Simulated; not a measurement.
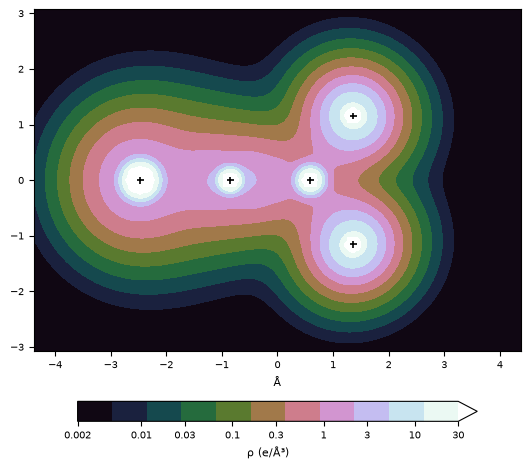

The total electron density on a plane through atoms (crosses mark nuclei in the plane).

These are results of isolated molecule in a Gaussian basis; Kohn-Sham density functional theory, functional PBE0, not measurements.

Candidates:
A. CBF$_{2}$S (SMILES F[B-](F)=C=S) (charge −1)
B. CH$_{3}$NS (SMILES C[N][S-]) (charge −1, doublet)
C. CHGeSi (SMILES [CH]1=[Ge]=[Si-]1) (charge −1)

Question: Which candidate gave the map?

Answer: Candidate A: CBF$_{2}$S on the molecular plane, which holds C, B, F and S. B–F (1.39 Å): ρ at the midpoint is about 1.9 e/Å³. C–B (1.44 Å): the density is about 1.7 e/Å³ at the midpoint.

Time and hardware: 3 timed runs behind this (inputs of 4 to 6 atoms) needed 2.1 to 4.2 s of wall time each, on 2 threads of Arm Neoverse V1 or Arm Neoverse V2. The hosts were shared with other jobs. The program was a development build.
